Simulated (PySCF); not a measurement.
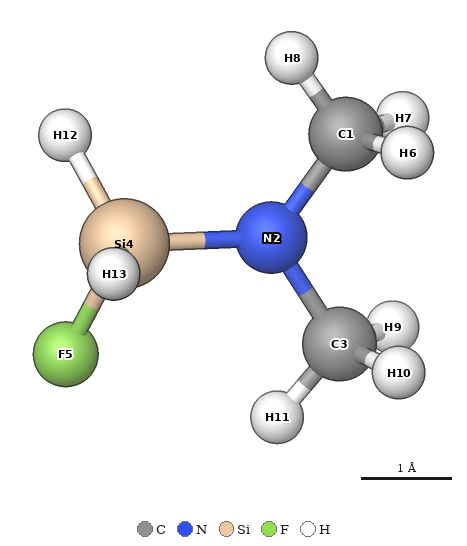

Figure 1. The structure as given in the input (ball-and-stick view, seen at a tilt; atoms are numbered from 1 in the order of the input). Bond lengths as drawn: C–H 1.06 to 1.10 Å, C–N 1.44 to 1.45 Å, F–Si 1.59 Å, H–Si 1.44 Å and N–Si 1.75 Å.

C2H8FNSi: geometry relaxation

C2H8FNSi, SMILES CN(C)[SiH2]F, computed with PBE0-D3(BJ)/def2-SVP geometry optimisation, gas phase (PySCF 2.14.0).

The input
```
{"job": {"xc": "PBE0", "basis": "def2-SVP", "d3": "d3bj", "grid": 1, "shake": 0.01, "kind": "geom"}, "charge": 0, "multiplicity": 1}
C     -0.859730    -1.222750    -0.008460
N     -0.056540    -0.033790    -0.173980
C     -0.833070     1.195220    -0.158390
Si     1.659660    -0.079790     0.159710
F      2.209890     1.287090    -0.439240
H     -1.391460    -1.198530     0.957420
H     -1.634600    -1.222410    -0.794800
H     -0.256410    -2.089220    -0.094080
H     -1.562610     1.184940    -0.928380
H     -1.337130     1.330990     0.815330
H     -0.159750     2.040390    -0.302080
H      2.210400    -1.171980    -0.597880
H      2.017180    -0.037030     1.554510
```

The first line tells a small driver script what to run in PySCF; the rest is the geometry in Å.

Command:
```bash
OMP_NUM_THREADS=1 python <driver script> task.json out
```

The program's output
```
step   0  E = -524.52753605  max force = 0.041130
step   1  E = -524.53567390  max force = 0.008486
step   2  E = -524.53644038  max force = 0.004004
step   3  E = -524.53661593  max force = 0.004936
step   4  E = -524.53688175  max force = 0.002241
step   5  E = -524.53739038  max force = 0.003010
step   6  E = -524.53782790  max force = 0.003052
step   7  E = -524.53828906  max force = 0.008209
step   8  E = -524.53893842  max force = 0.003350
step   9  E = -524.53950897  max force = 0.002427
step  10  E = -524.53895004  max force = 0.004851
step  11  E = -524.54039251  max force = 0.001899
step  12  E = -524.54050066  max force = 0.001377
step  13  E = -524.54064762  max force = 0.001387
step  14  E = -524.54070888  max force = 0.001464
step  15  E = -524.54076819  max force = 0.001164
step  16  E = -524.54079688  max force = 0.000784
step  17  E = -524.54081424  max force = 0.000566
step  18  E = -524.54082059  max force = 0.000602
step  19  E = -524.54082030  max force = 0.001002
step  20  E = -524.54082579  max force = 0.001014
step  21  E = -524.54083770  max force = 0.000717
step  22  E = -524.54084793  max force = 0.000485
step  23  E = -524.54085743  max force = 0.000281
optimisation converged
```

Trajectory as extended XYZ (Å, eV, eV/Å), 8 of the 24 frames kept, from step=0 to step=23
```
13
Properties=species:S:1:pos:R:3:forces:R:3 step=0 energy=-14273.12126
C    -0.8597   -1.2228   -0.0085   -0.7597   1.9295  -0.1607
N    -0.0565   -0.0338   -0.1740    0.4234  -0.0103   0.1143
C    -0.8331    1.1952   -0.1584    1.5697  -0.5885   1.4232
Si    1.6597   -0.0798    0.1597   -2.1150   0.1669  -0.4802
F     2.2099    1.2871   -0.4392    0.6542   1.2380  -0.5190
H    -1.3915   -1.1985    0.9574   -0.0675  -0.3276   0.2068
H    -1.6346   -1.2224   -0.7948   -0.0588  -0.3334  -0.0442
H    -0.2564   -2.0892   -0.0941    0.7131  -1.3981  -0.0661
H    -1.5626    1.1849   -0.9284   -1.0953   0.0306  -1.1604
H    -1.3371    1.3310    0.8153   -0.2172   0.1035   0.0498
H    -0.1598    2.0404   -0.3021    0.0887   0.3121  -0.1413
H     2.2104   -1.1720   -0.5979    0.4691  -0.9396  -0.2548
H     2.0172   -0.0370    1.5545    0.3955  -0.1829   1.0326
13
Properties=species:S:1:pos:R:3:forces:R:3 step=3 energy=-14273.36834
C    -0.8079   -1.3593   -0.2084    0.0292  -0.0243  -0.0730
N    -0.0556   -0.1326   -0.2505   -0.2538  -0.0275   0.1038
C    -0.8637    1.0550   -0.1131    0.2027   0.0896   0.1556
Si    1.6477   -0.0910   -0.0398    0.0056   0.0131  -0.0882
F     2.1732    1.2436   -0.8038    0.0548   0.0812  -0.0305
H    -1.3356   -1.5106    0.7551    0.0137   0.0205  -0.0178
H    -1.5703   -1.3872   -1.0106    0.0220   0.0162   0.0297
H    -0.1413   -2.2179   -0.3602    0.0409  -0.1400  -0.0204
H    -1.6299    1.1058   -0.9029   -0.0660  -0.0298  -0.1060
H    -1.3894    1.1045    0.8623    0.0112   0.0022  -0.0194
H    -0.2346    1.9514   -0.2118   -0.0188   0.0331   0.0081
H     2.2224   -1.3056   -0.6786   -0.0193  -0.0556   0.0404
H     2.1606    0.0548    1.3553   -0.0221   0.0213   0.0177
13
Properties=species:S:1:pos:R:3:forces:R:3 step=7 energy=-14273.41387
C    -0.7912   -1.3768   -0.3853    0.1863  -0.0688   0.0190
N    -0.0458   -0.1749   -0.1060   -0.1378   0.4221   0.0689
C    -0.8725    0.9885    0.1198   -0.1441   0.1173  -0.1624
Si    1.6553   -0.0054   -0.0585    0.0320  -0.0657  -0.0395
F     2.3020    0.5710   -1.4442   -0.0195  -0.2112  -0.0327
H    -1.2943   -1.7760    0.5159   -0.0122   0.0005   0.0160
H    -1.5788   -1.1806   -1.1352    0.0461  -0.0360  -0.0630
H    -0.1344   -2.1653   -0.7856   -0.0384   0.0240   0.0613
H    -1.5791    1.1448   -0.7217    0.0449  -0.0115   0.1050
H    -1.4692    0.9075    1.0476   -0.0385  -0.0306   0.0088
H    -0.2681    1.9070    0.1939    0.0234  -0.0872   0.0516
H     2.1930   -1.3619    0.2246    0.1663   0.0230  -0.1340
H     2.0587    1.0329    0.9276   -0.1084  -0.0760   0.1010
13
Properties=species:S:1:pos:R:3:forces:R:3 step=10 energy=-14273.43185
C    -0.7311   -1.3401   -0.4032    0.0295  -0.1496   0.0773
N    -0.0443   -0.1252   -0.0390   -0.2362  -0.0472  -0.2363
C    -0.9421    0.9688    0.2386    0.0916   0.0615   0.1452
Si    1.6557    0.0285   -0.1484    0.1654  -0.0333  -0.0109
F     2.3054    0.0203   -1.6503   -0.2495   0.1392   0.0377
H    -1.3424   -1.7284    0.4348   -0.0174   0.0432  -0.0378
H    -1.4041   -1.1967   -1.2699    0.0175   0.0359   0.0092
H    -0.0166   -2.1270   -0.6774    0.0751  -0.0832  -0.0086
H    -1.5801    1.2173   -0.6275   -0.0294   0.0174  -0.0902
H    -1.6169    0.7253    1.0823    0.0298  -0.0109  -0.0334
H    -0.3821    1.8723    0.5174    0.0099   0.0266  -0.0108
H     2.3264   -1.1474    0.4625   -0.0373  -0.0213   0.1299
H     1.9478    1.3431    0.4730    0.1509   0.0217   0.0287
13
Properties=species:S:1:pos:R:3:forces:R:3 step=13 energy=-14273.47804
C    -0.7404   -1.3494   -0.3848    0.0219  -0.0526  -0.0292
N    -0.0528   -0.1251   -0.0559   -0.0456  -0.0547   0.0595
C    -0.9262    0.9911    0.2069   -0.0012   0.0713  -0.0606
Si    1.6515    0.0037   -0.1361    0.0000   0.0466  -0.0095
F     2.2216    0.2764   -1.6413    0.0099   0.0005   0.0114
H    -1.4178   -1.6606    0.4325   -0.0061  -0.0003  -0.0034
H    -1.3516   -1.2502   -1.3023    0.0067  -0.0005  -0.0001
H    -0.0225   -2.1676   -0.5531   -0.0267   0.0199   0.0155
H    -1.5486    1.2549   -0.6723    0.0451  -0.0243   0.0392
H    -1.6157    0.7704    1.0433    0.0010  -0.0039  -0.0009
H    -0.3448    1.8836    0.4813   -0.0012   0.0032   0.0048
H     2.2576   -1.2864    0.2869   -0.0063  -0.0076  -0.0197
H     2.0653    1.1701    0.6877    0.0025   0.0024  -0.0070
13
Properties=species:S:1:pos:R:3:forces:R:3 step=16 energy=-14273.48211
C    -0.7590   -1.3515   -0.3679    0.0038   0.0133  -0.0070
N    -0.0548   -0.1402   -0.0236    0.0043   0.0178   0.0403
C    -0.9055    1.0034    0.2008   -0.0017   0.0010  -0.0186
Si    1.6487   -0.0109   -0.1398    0.0035  -0.0121  -0.0057
F     2.1968    0.3092   -1.6443   -0.0029  -0.0125  -0.0012
H    -1.5076   -1.6068    0.4047    0.0023  -0.0006   0.0046
H    -1.2947   -1.2686   -1.3333   -0.0022   0.0018   0.0008
H    -0.0600   -2.1975   -0.4456    0.0023  -0.0062  -0.0063
H    -1.4798    1.2856   -0.7023   -0.0057   0.0024  -0.0103
H    -1.6355    0.8006    1.0064    0.0004   0.0036  -0.0012
H    -0.3106    1.8780    0.5034    0.0035  -0.0027   0.0004
H     2.2467   -1.3204    0.2303    0.0048  -0.0024  -0.0043
H     2.0909    1.1302    0.7040   -0.0124  -0.0034   0.0084
13
Properties=species:S:1:pos:R:3:forces:R:3 step=20 energy=-14273.48289
C    -0.7975   -1.3267   -0.3500   -0.0134  -0.0049   0.0149
N    -0.0588   -0.1397    0.0077    0.0139  -0.0044  -0.0521
C    -0.8675    1.0460    0.1569   -0.0087  -0.0057   0.0109
Si    1.6490   -0.0762   -0.1044   -0.0020   0.0057   0.0118
F     2.2113    0.2100   -1.6106    0.0026   0.0017   0.0045
H    -1.5630   -1.5623    0.4123   -0.0041   0.0031  -0.0024
H    -1.3180   -1.2219   -1.3216    0.0007  -0.0002   0.0001
H    -0.1254   -2.1950   -0.4244   -0.0047   0.0075   0.0063
H    -1.3895    1.3219   -0.7801    0.0090  -0.0009   0.0067
H    -1.6398    0.9023    0.9352   -0.0008   0.0003  -0.0029
H    -0.2477    1.9032    0.4595    0.0016  -0.0005  -0.0015
H     2.1962   -1.4042    0.2773   -0.0012  -0.0024   0.0067
H     2.1261    1.0538    0.7349    0.0072   0.0005  -0.0030
13
Properties=species:S:1:pos:R:3:forces:R:3 step=23 energy=-14273.48375
C    -0.8290   -1.3087   -0.3452    0.0005   0.0089   0.0058
N    -0.0608   -0.1351   -0.0056    0.0077  -0.0096  -0.0084
C    -0.8391    1.0727    0.1241   -0.0042   0.0040  -0.0031
Si    1.6500   -0.1192   -0.0815    0.0001   0.0018   0.0144
F     2.2483    0.1450   -1.5776    0.0032  -0.0040  -0.0017
H    -1.6102   -1.5036    0.4126   -0.0015   0.0006   0.0001
H    -1.3347   -1.2118   -1.3253    0.0005  -0.0021  -0.0020
H    -0.1814   -2.1971   -0.3906   -0.0015   0.0026   0.0023
H    -1.3357    1.3590   -0.8234    0.0007  -0.0011   0.0027
H    -1.6292    0.9533    0.8883    0.0009   0.0012   0.0011
H    -0.2018    1.9141    0.4344    0.0021  -0.0018  -0.0015
H     2.1512   -1.4587    0.3234   -0.0006  -0.0029  -0.0088
H     2.1478    1.0010    0.7593   -0.0079   0.0025  -0.0010
```

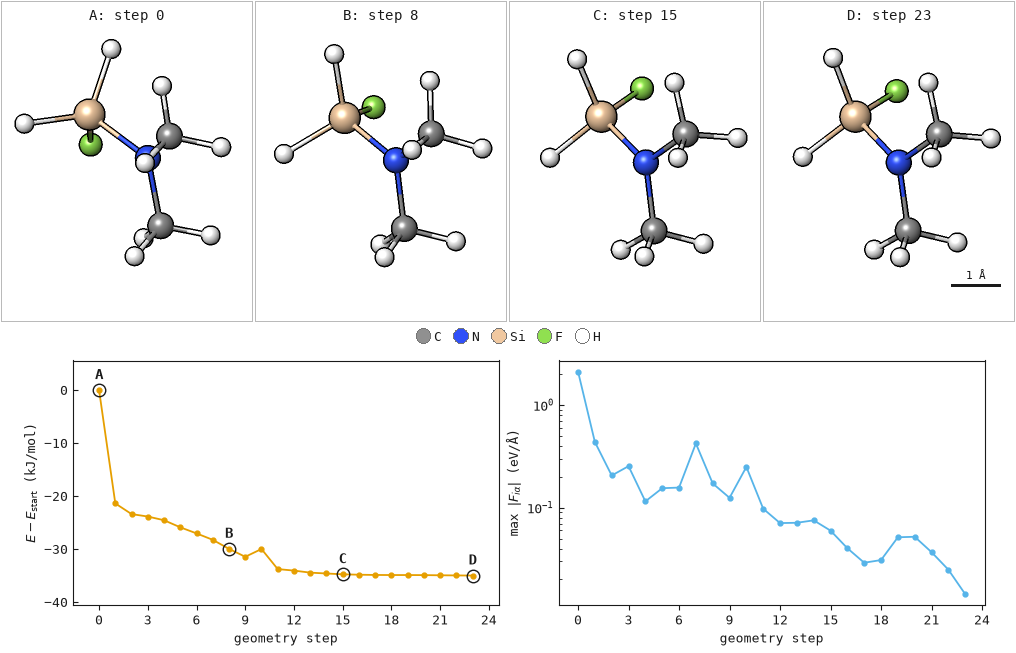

Figure 2. Frames of the relaxation (ball-and-stick view, seen at a tilt) above the curves, on which the letters mark them (steps are counted from 0).

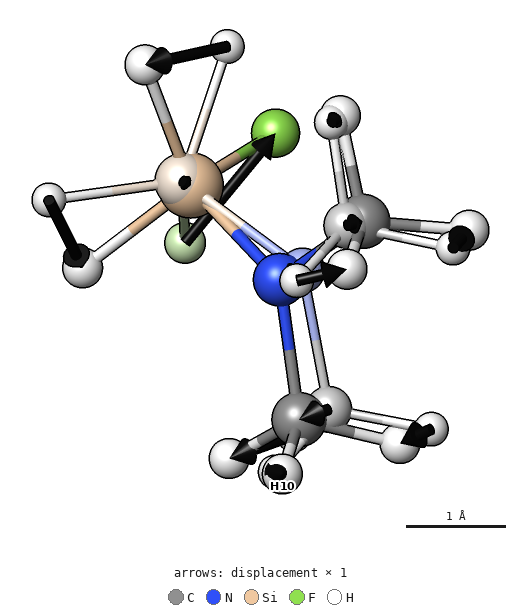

Figure 3. Start (faint) and end (solid) with the displacements as black arrows, at true length (ball-and-stick view, seen at a tilt). The two geometries are laid on each other by the best rigid fit. The largest move after the best rigid fit is that of F5, 1.44 Å. Largest moves by element: F 1.44 Å, H 1.33 Å, C 0.38 Å, N 0.29 Å, Si 0.12 Å. Among the contacts that change: Si4–H12 1.439 → 1.486 Å, C3–H9 1.061 → 1.107 Å, Si4–F5 1.591 → 1.633 Å, C1–H8 1.059 → 1.100 Å. Among the angles that change: N2–Si4–F5 104.2° → 114.1°, N2–Si4–H13 115.3° → 108.5°, N2–C1–H7 108.0° → 112.4°. After 23 geometry steps the energy has fallen by 35.0 kJ/mol. The largest force component goes from 2.1 to 0.014 eV/Å. (Atoms are counted from 1 in the order of the input.)

Key numbers

- outcome: converged
- total energy: −524.540857 hartree
- dipole moment: 2.08 D
- point group: C1
- hardware: 1 CPU thread, shared host
- wall time: 99 s
- peak memory: 0.48 GiB

Hardware used: one thread of Arm Neoverse V2. The machine was shared with other jobs.
